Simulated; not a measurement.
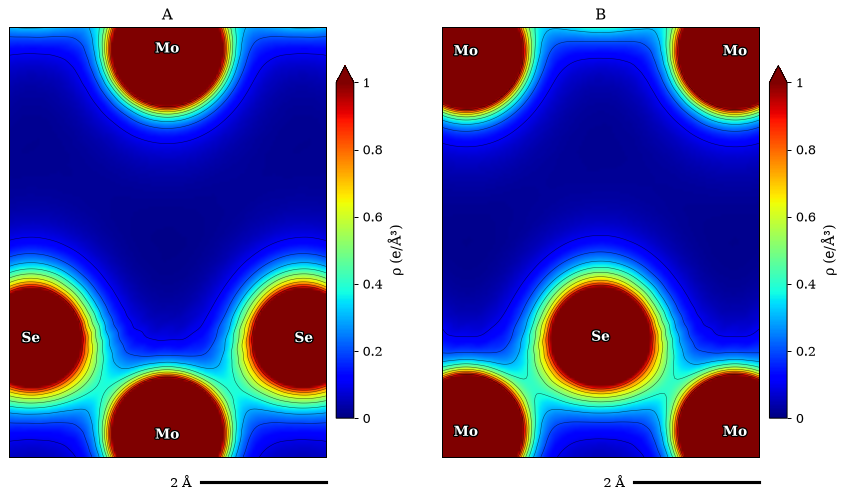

MoSe. The valence electron density of two cells that differ in size, on the (011̄) plane of each (indices in the axes of the calculation cell), at one length scale and on one colour scale: A has 29.3 Å³ an atom and B 28.0.

Level of theory: DFT PBE+U, scalar-relativistic, plane waves, PAW.

Core electrons are frozen (PAW), and the valence fields are smoothed inside the atomic spheres.

The larger cell:

```
CELL_PARAMETERS angstrom
0.00000 3.08124 3.08124
3.08124 0.00000 3.08124
3.08124 3.08124 0.00000
ATOMIC_POSITIONS crystal
Mo 0.00000 0.00000 0.00000
Se 0.25000 0.25000 0.25000
```

The smaller cell: a = 4.296 Å, b = 4.296 Å, c = 4.296 Å, α = 60.00°, β = 60.00°, γ = 60.00°.

Question: What changes from the larger cell to the smaller?

Answer: From the larger cell to the smaller, the shortest Mo–Se contact goes from 2.67 to 2.63 Å, and the density at its midpoint from 0.39 to 0.42 e/Å³; the pressure goes from 2.0 to 4.6 GPa.

Timing: two timed runs behind this (PBE+U single point; inputs of 2 atoms) took 13 s of wall time each, on one thread of Intel Xeon 6975P-C (Granite Rapids). The hosts were shared, and the program was a development build.
